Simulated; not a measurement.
**C3H8AlF (SMILES C[C](C)(F)[AlH2]): density, localisation and related maps**

Input

```
crystal:
  periodic: [false, false, false]
  atoms:
    - {symbol: C, position_ang: [-1.409009, -0.323892, -0.152224]}
    - {symbol: C, position_ang: [0.043754, 0.042246, -0.382767]}
    - {symbol: C, position_ang: [0.959409, -1.100814, 0.007100]}
    - {symbol: F, position_ang: [0.199431, 0.230732, -1.781674]}
    - {symbol: Al, position_ang: [0.542138, 1.758385, 0.513227]}
    - {symbol: H, position_ang: [-1.604855, -0.472006, 0.913441]}
    - {symbol: H, position_ang: [-1.654070, -1.255956, -0.675119]}
    - {symbol: H, position_ang: [-2.086258, 0.451813, -0.519297]}
    - {symbol: H, position_ang: [0.900596, -1.291923, 1.082146]}
    - {symbol: H, position_ang: [2.001996, -0.889605, -0.244866]}
    - {symbol: H, position_ang: [0.667929, -2.018153, -0.517957]}
    - {symbol: H, position_ang: [0.499287, 1.801711, 2.103211]}
    - {symbol: H, position_ang: [0.960051, 3.032661, -0.330620]}
basis:
  gaussian: {orbitals: def2-TZVPP}
hamiltonian: {xc: pbe0, dispersion: d4}
output: {orbitals: {seedname: orbitals}}
```

Command:

```sh
dft run in.yaml --threads 4 --pin off --events-out ev --progress --plain --max-ram 10444MiB
```

Geometry: PBE0-D4/def2-TZVP.

Computed with an electronic-structure code, RKS PBE0-D4/def2-TZVPP.

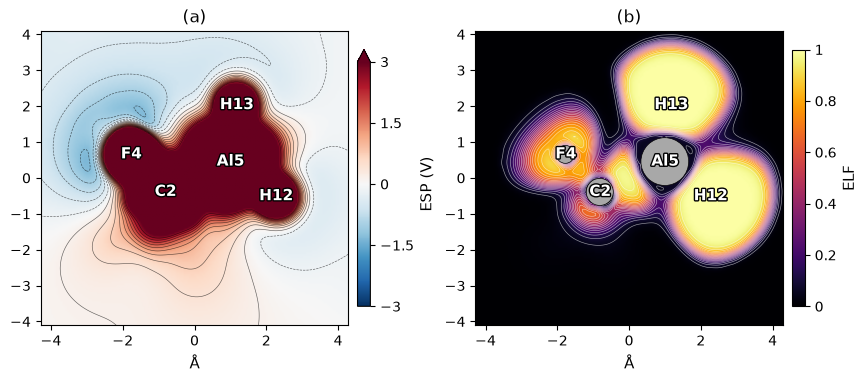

Figure 1. (a) molecular electrostatic potential; (b) electron localisation function on the plane of atoms H12, Al5 and H13. Grey discs cover the atomic cores in the ELF map.

**Read the bonding off the picture.**

The section cuts through C, F, Al and H sites.
C–F (1.42 Å): the ELF peaks at about 0.85 between the atoms, as expected for a polar covalent bond.
C–Al (2.00 Å): the ELF peaks at about 1 between the atoms; a polar covalent bond.
Al–H (1.58 Å): the ELF climbs to about 1 towards the hydrogen.
The ELF also peaks beside F4, away from the bonds: lone-pair regions.
In this plane, outside the dense part of the molecule, the potential is most negative (−1.3 V) near F4.

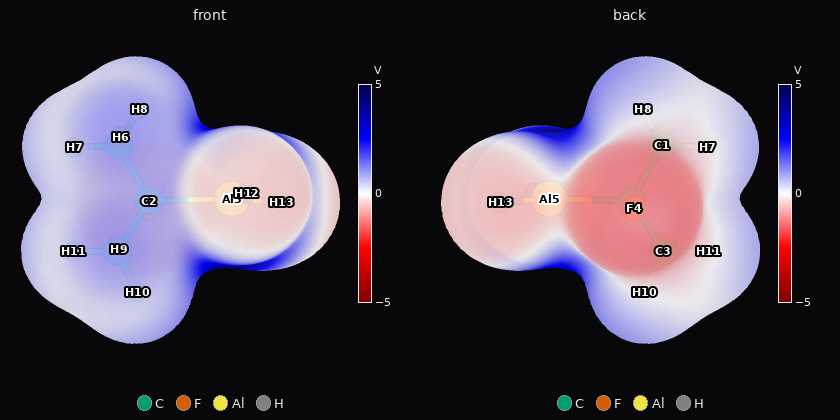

Figure 2. The electrostatic potential painted on the density surface at 0.002 e/bohr³, seen from the front and from behind; red is negative and blue positive.

**Which sites attract a positive test charge, and which a negative one?**

A positive charge is drawn to the negative regions and a negative charge to the positive ones. The most negative region (about −1.2 V) lies over F4, the most positive (about +4.1 V) over Al5.

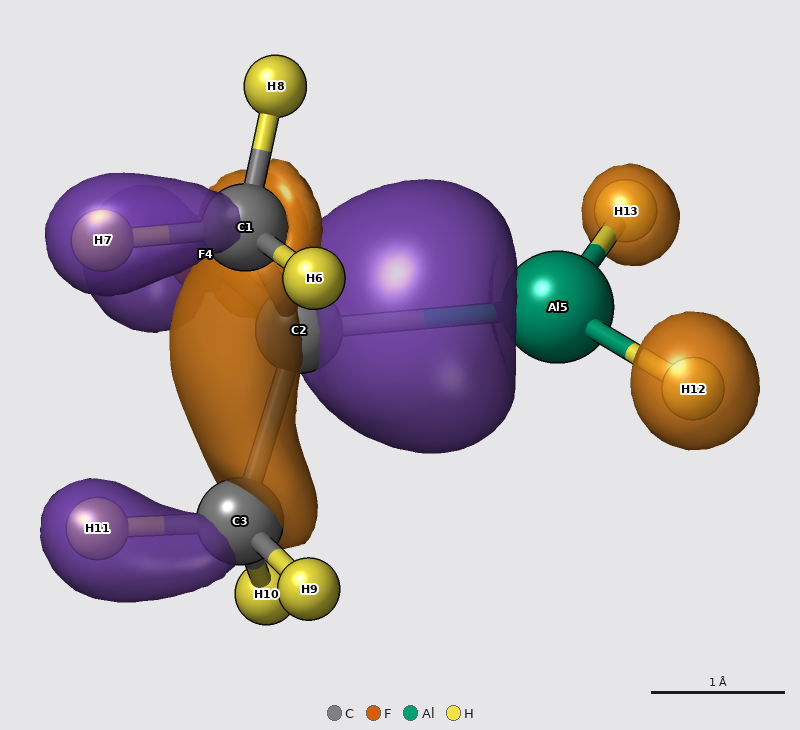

Figure 3. The HOMO at ±0.15 Å⁻³ᐟ² (orange and purple are the two phases), seen at a tilt.

**Describe this orbital and give its energy.**

It lies mainly on C2 (about 35 %), Al5 (about 20 %), F4 (about 15 %), C1 (about 5 %) and C3 (about 5 %). Its energy is −7.25 eV.

The PBE0-D4/def2-TZVPP single point behind this (13 atoms in its input) took 1.5 s on 4 threads of AMD EPYC 9R45. The host was shared, and the program was a development build.
